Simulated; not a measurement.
# Neighbours in CaTiO₃, shell by shell

CaTiO₃ in the cubic space group Pm3̄m, with a = 3.841 Å. The picture shows the structure after relaxing cell and atoms with PBEsol.

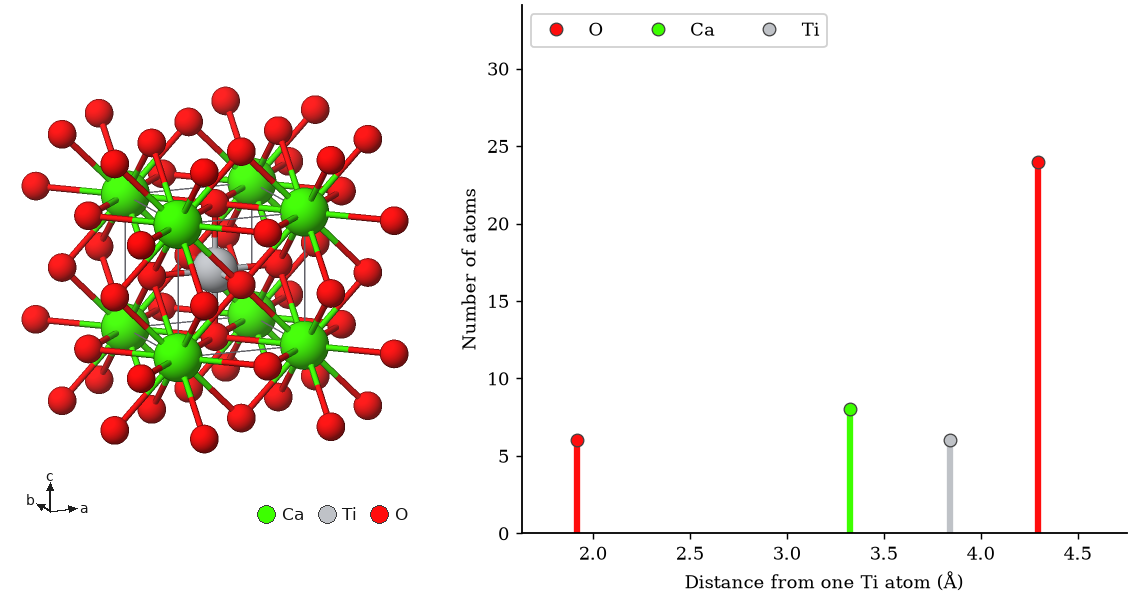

Counting outward from one Ti, the atoms come in shells: 6 O at 1.92 Å, 8 Ca at 3.33 Å, 6 Ti at 3.84 Å and 24 O at 4.29 Å. These are the distances at which a pair distribution function of the crystal peaks. The nearest other Ti atoms lie 3.84 Å away, 2.00 times as far as the first shell.

| distance (Å) | element | atoms |
| --- | --- | --- |
| 1.921 | O | 6 |
| 3.327 | Ca | 8 |
| 3.841 | Ti | 6 |
| 4.295 | O | 24 |

The run (cell relaxation, PBEsol, CaTiO3, 5 atoms, k-mesh 8×8×8, cutoff 420 eV) took 3.1 s on 8 threads of Intel Xeon at 2.70GHz, shared host.
